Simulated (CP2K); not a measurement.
# C2H9AlNP (SMILES CN(P)[CH2][AlH2]) at AM1

Aim: the vertical ionisation energy of C2H9AlNP at AM1, from 2 runs. 

The results are computed with CP2K 2026.2.

6 further runs of the same task are left out: 2 that didn't finish, 4 set aside as unsound or not needed.

## 1. The molecule

The species is C2H9AlNP (14 atoms), meant as a singlet with charge 0. As SMILES, `CN(P)[CH2][AlH2]`. The shape comes from a force field and isn't a relaxed structure. This is one conformer, not always the lowest.

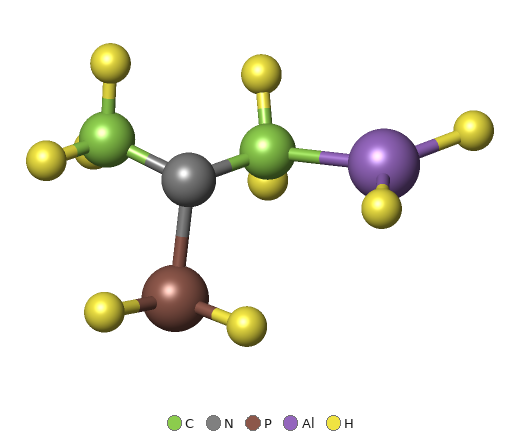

Viewed from a chosen angle; carbon green, nitrogen grey, phosphorus brown, aluminium purple, hydrogen yellow.

## 2. Energy and forces at AM1

Contents of molecule.inp:

```
&GLOBAL
  PROJECT_NAME molecule
  RUN_TYPE ENERGY_FORCE
  PRINT_LEVEL MEDIUM
&END

&FORCE_EVAL
  METHOD QUICKSTEP
  &DFT
    CHARGE 0
    MULTIPLICITY 1
    &QS
      METHOD AM1
      EPS_DEFAULT 1.0E-10
      &SE
        &COULOMB
          CUTOFF [angstrom] 50
          RC_RANGE [angstrom] 0
        &END
        &EXCHANGE
          CUTOFF [angstrom] 50
          RC_RANGE [angstrom] 0
        &END
      &END
    &END
    &POISSON
      PERIODIC NONE
      POISSON_SOLVER ANALYTIC
    &END
    &SCF
      SCF_GUESS ATOMIC
      EPS_SCF 1.0E-07
      MAX_SCF 80
      &DIAGONALIZATION
        ALGORITHM STANDARD
      &END
      &MIXING
        METHOD DIRECT_P_MIXING
        ALPHA 0.4
      &END
    &END
    &PRINT
      &MOMENTS
        PERIODIC F
        REFERENCE COM
        MAX_MOMENT 1
      &END
      &MO ON
        ENERGIES T
        OCCUPATION_NUMBERS T
        NDIGITS 6
        &EACH
          QS_SCF 0
        &END
        ADD_LAST NUMERIC
      &END
      &HIRSHFELD OFF
      &END
    &END
  &END
  &SUBSYS
    &CELL
      ABC [angstrom] 14.4 13.1 15.5
      PERIODIC NONE
    &END
    &COORD
      C      5.886400     7.240600     9.700650
      N      6.985800     7.084700     8.799450
      P      8.367200     6.585000     9.807050
      C      6.764300     6.041900     7.814250
      Al     7.844800     6.201900     6.169550
      H      6.066400     8.084500    10.441650
      H      5.593200     6.344200    10.217650
      H      5.000900     7.660100     9.098850
      H      8.542300     7.892900    10.513350
      H      9.399100     6.907700     8.839150
      H      6.784700     5.015500     8.280250
      H      5.672900     6.142200     7.444250
      H      8.891000     7.393300     6.094950
      H      7.637100     5.204200     4.986650
    &END
  &END
  &PRINT
    &FORCES ON
    &END
  &END
&END
```

Command:

```bash
$ OMP_NUM_THREADS=1 cp2k.psmp -i molecule.inp -o molecule.out
```

What it wrote:

```text
CP2K| version string:                                       CP2K version 2026.2
[...]
 GLOBAL| Method name                                                        CP2K
[...]
 GLOBAL| Run type                                                   ENERGY_FORCE
[...]
                             - Atoms:                                         14
[...]
                             - Spherical basis functions:                     29
[...]
 Number of electrons:                                                         30
[...]
     1 P_Mix/Diag. 0.40E+00    0.0     0.87037310       -20.3969065863 -2.04E+01
[...]
    20 DIIS/Diag.  0.46E-07    0.0     0.00000008       -28.0162957762  1.42E-14
  *** SCF run converged in    20 steps ***
  Core-core repulsion energy [eV]:                           2170.42050334137139
  Core Hamiltonian energy [eV]:                             -1150.28501515862627
  Two-electron integral energy [eV]:                        -3564.99533357627888
  Electronic energy [eV]:                                   -2932.78268194676548
  Total energy [eV]:                                         -762.36217860539421
  Atomic reference energy [eV]:                               764.24419515475915
  Heat of formation [kcal/mol]:                                43.40033609565836
[...]
 SE_DIPOLE| Moment [Debye]          0.70590515      -0.46397832       0.61975483
 SE_DIPOLE| Derivative [a.u.]       0.00000000       0.00000000       0.00000000
 ENERGY| Total FORCE_EVAL ( QS ) energy [hartree]            -28.016295776214704
 FORCES| Atomic forces [hartree/bohr]
 FORCES|   Atom     x               y               z               |f|
 FORCES|      1 -9.16585635E-03  4.24137032E-02 -1.27106653E-02   4.52161050E-02
 FORCES|      2  5.45918126E-02 -2.75547592E-02  1.64100175E-02   6.33152385E-02
 FORCES|      3 -3.36851089E-02  6.78261731E-02 -4.45227119E-02   8.78484387E-02
 FORCES|      4  2.77401190E-03  1.01714661E-02 -1.49989321E-02   1.83336257E-02
 FORCES|      5 -8.00964663E-04  6.70279753E-03  1.60454178E-02   1.74075981E-02
 FORCES|      6  9.11484620E-03 -1.03163423E-02 -2.85150463E-03   1.40583932E-02
 FORCES|      7 -6.93256571E-03 -2.42269151E-02  1.50058759E-02   2.93288287E-02
 FORCES|      8  6.10816632E-03 -9.86274514E-03  3.95529849E-03   1.22567460E-02
 FORCES|      9 -4.92253628E-03 -3.97688476E-02 -1.78112801E-02   4.38524150E-02
 FORCES|     10 -1.93184346E-02 -9.88151994E-03  2.01239125E-02   2.95942259E-02
 FORCES|     11  7.90673656E-03  2.72418452E-03 -5.03668463E-03   9.76247184E-03
 FORCES|     12  1.55835745E-02 -2.83839922E-05 -1.58924949E-04   1.55844107E-02
 FORCES|     13 -2.41831540E-02 -2.82096638E-02  9.08256427E-04   3.71676607E-02
[...]
```

Wall time 0.89 s (1 thread of Intel Xeon 6975P-C (Granite Rapids), shared host); peak memory 0.19 GiB.

## 3. The doublet cation at the same level

Contents of job.inp:

```
&GLOBAL
  PROJECT job
  RUN_TYPE ENERGY_FORCE
  PRINT_LEVEL MEDIUM
&END GLOBAL

&FORCE_EVAL
  METHOD QS
  &DFT
    CHARGE 1
    MULTIPLICITY 2
    SPIN_POLARIZED T
    &QS
      METHOD AM1
      EPS_DEFAULT 1.0E-10
      &SE
        &COULOMB
          CUTOFF [angstrom] 50
          RC_RANGE [angstrom] 0
        &END COULOMB
        &EXCHANGE
          CUTOFF [angstrom] 50
          RC_RANGE [angstrom] 0
        &END EXCHANGE
      &END SE
    &END QS
    &POISSON
      PERIODIC NONE
      POISSON_SOLVER ANALYTIC
    &END POISSON
    &SCF
      SCF_GUESS ATOMIC
      EPS_SCF 1.0E-07
      MAX_SCF 100
      ADDED_MOS 8
      &DIAGONALIZATION
        ALGORITHM STANDARD
      &END DIAGONALIZATION
      &MIXING
        METHOD DIRECT_P_MIXING
        ALPHA 0.4
      &END MIXING
    &END SCF
    &PRINT
      &MOMENTS
        PERIODIC F
        REFERENCE COM
        MAX_MOMENT 1
      &END MOMENTS
      &MO ON
        ENERGIES T
        OCCUPATION_NUMBERS T
        NDIGITS 6
        &EACH
          QS_SCF 0
        &END EACH
        ADD_LAST NUMERIC
      &END MO
      &HIRSHFELD OFF
      &END HIRSHFELD
    &END PRINT
  &END DFT
  &SUBSYS
    &CELL
      ABC [angstrom] 14.4 13.1 15.5
      PERIODIC NONE
    &END CELL
    &COORD
      C      5.886400     7.240600     9.700650
      N      6.985800     7.084700     8.799450
      P      8.367200     6.585000     9.807050
      C      6.764300     6.041900     7.814250
      Al     7.844800     6.201900     6.169550
      H      6.066400     8.084500    10.441650
      H      5.593200     6.344200    10.217650
      H      5.000900     7.660100     9.098850
      H      8.542300     7.892900    10.513350
      H      9.399100     6.907700     8.839150
      H      6.784700     5.015500     8.280250
      H      5.672900     6.142200     7.444250
      H      8.891000     7.393300     6.094950
      H      7.637100     5.204200     4.986650
    &END COORD
  &END SUBSYS
  &PRINT
    &FORCES ON
    &END FORCES
  &END PRINT
&END FORCE_EVAL
```

Command:

```bash
$ OMP_NUM_THREADS=1 cp2k.psmp -i job.inp > job.out 2>&1
```

What it wrote:

```text
CP2K| version string:                                       CP2K version 2026.2
[...]
 GLOBAL| Method name                                                        CP2K
[...]
 GLOBAL| Run type                                                   ENERGY_FORCE
[...]
                             - Atoms:                                         14
[...]
                             - Spherical basis functions:                     29
[...]
 Number of electrons:                                                         15
[...]
     1 P_Mix/Diag. 0.40E+00    0.0     0.43020576       -20.0245967908 -2.00E+01
[...]
    30 DIIS/Diag.  0.93E-07    0.0     0.00000010       -27.7099247923 -4.83E-13
  *** SCF run converged in    30 steps ***
  Core-core repulsion energy [eV]:                           2170.42050334137139
  Core Hamiltonian energy [eV]:                             -1125.99742523819418
  Two-electron integral energy [eV]:                        -3596.89695652396767
  Electronic energy [eV]:                                   -2924.44590350017779
  Total energy [eV]:                                         -754.02540015880641
  Atomic reference energy [eV]:                               764.24419515475915
  Heat of formation [kcal/mol]:                               235.65102945912784
[...]
 SE_DIPOLE| Moment [Debye]          1.07916508      -1.30034999      -1.67471182
 SE_DIPOLE| Derivative [a.u.]       0.00000000       0.00000000       0.00000000
 ENERGY| Total FORCE_EVAL ( QS ) energy [hartree]            -27.709924792271721
 FORCES| Atomic forces [hartree/bohr]
 FORCES|   Atom     x               y               z               |f|
 FORCES|      1 -7.87546394E-03  7.36126419E-02 -2.52730291E-02   7.82276804E-02
 FORCES|      2  3.97227316E-02 -1.03899175E-01  4.18664153E-02   1.18851717E-01
 FORCES|      3 -2.64493106E-02  8.92605729E-02 -5.39558867E-02   1.07602294E-01
 FORCES|      4  4.75407815E-04  4.31348635E-02 -1.89276087E-02   4.71072906E-02
 FORCES|      5  5.18021266E-03  5.88853911E-03  7.21247473E-04   7.87589322E-03
 FORCES|      6  7.64998448E-03 -8.20919821E-03  8.62108129E-05   1.12214362E-02
 FORCES|      7 -3.23243741E-03 -2.91850098E-02  1.21523993E-02   3.17788334E-02
 FORCES|      8  1.43038337E-03 -8.99886038E-03  4.41055672E-03   1.01231663E-02
 FORCES|      9 -3.14395829E-03 -4.10211998E-02 -1.35878710E-02   4.33272841E-02
 FORCES|     10 -1.60084178E-02 -1.31358951E-02  2.16883398E-02   2.99867515E-02
 FORCES|     11  1.24392554E-02  2.62964388E-03 -4.82155035E-04   1.27233084E-02
 FORCES|     12  1.35368987E-02 -1.27256488E-03 -1.01384040E-03   1.36343287E-02
 FORCES|     13 -2.52278628E-02 -2.77688471E-02  4.99897451E-03   3.78489587E-02
[...]
```

Wall time 1.2 s (1 thread of Intel Xeon 6975P-C (Granite Rapids), shared host); peak memory 0.18 GiB.

## 4. Summary of results

Level: AM1.

| quantity | value |
| --- | --- |
| singlet C2H9AlNP: total energy | -28.01630 Eh |
| singlet C2H9AlNP: dipole moment | 1.05 D |
| singlet C2H9AlNP: HOMO energy | -9.06 eV |
| singlet C2H9AlNP: heat of formation at this unrelaxed shape | 43.4 kcal/mol |
| singlet C2H9AlNP: largest force on an atom | 4.517 eV/Å |
| doublet cation: total energy | -27.70992 Eh |
| doublet cation: HOMO energy (highest over α and β) | -14.80 eV |
| doublet cation: LUMO energy (lowest over α and β) | -7.57 eV |
| doublet cation: heat of formation at this unrelaxed shape | 235.7 kcal/mol |
| doublet cation: largest force on an atom | 6.112 eV/Å |
| vertical ionisation energy (to the doublet cation) | 8.337 eV |

What this shows: The vertical ionisation energy comes to 8.34 eV (804 kJ/mol). The largest force (singlet C2H9AlNP) is 4.52 eV/Å: the shape isn't a stationary point for this species at this level.
